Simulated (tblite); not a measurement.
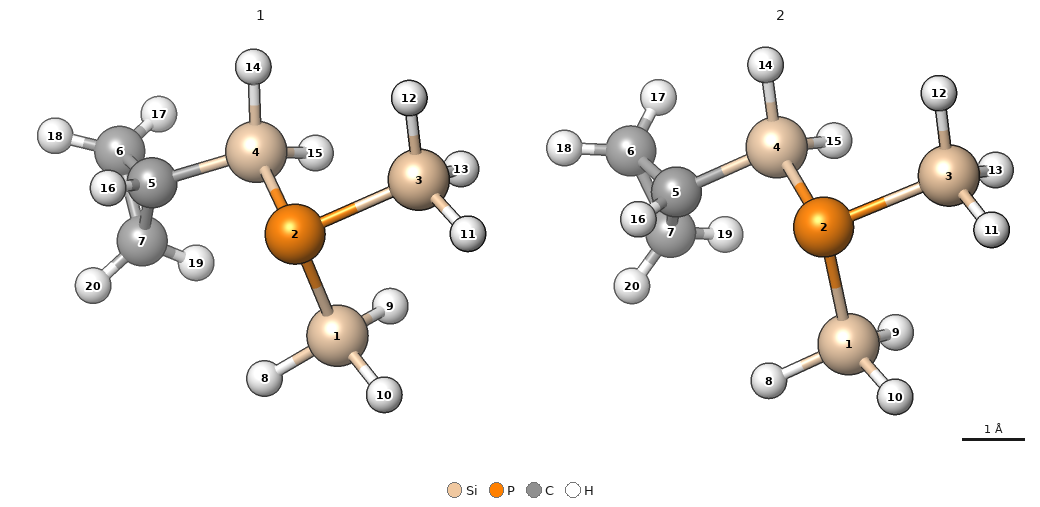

Two geometries of C3H13PSi3, drawn at one scale. One is the start of a relaxation, the other its converged end. Style: ball-and-stick. Shown at a tilt.

Computed with GFN2-xTB geometry optimisation, gas phase in tblite. 

Question: Which of the two is the end point?

Answer: Structure 2 is the relaxed one. After 122 geometry steps the energy has fallen by 0.146 eV. The largest move after the best rigid fit is that of H19, 0.59 Å. By element the largest moves are H 0.59 Å, C 0.34 Å, Si 0.25 Å, P 0.19 Å. Near-neighbour distances that change, for instance: P2–Si4 2.187 → 2.226 Å, Si1–H8 1.489 → 1.461 Å, Si3–H12 1.485 → 1.460 Å, Si4–C5 1.859 → 1.879 Å. Bond angles that change, for instance: Si1–P2–Si3 94.8° → 102.5°, Si3–P2–Si4 95.9° → 100.7°, Si1–P2–Si4 97.2° → 101.8°. Cost: 1.1 s on 1 thread of Intel(R) Xeon(R) 6975P-C, with other jobs on the host.
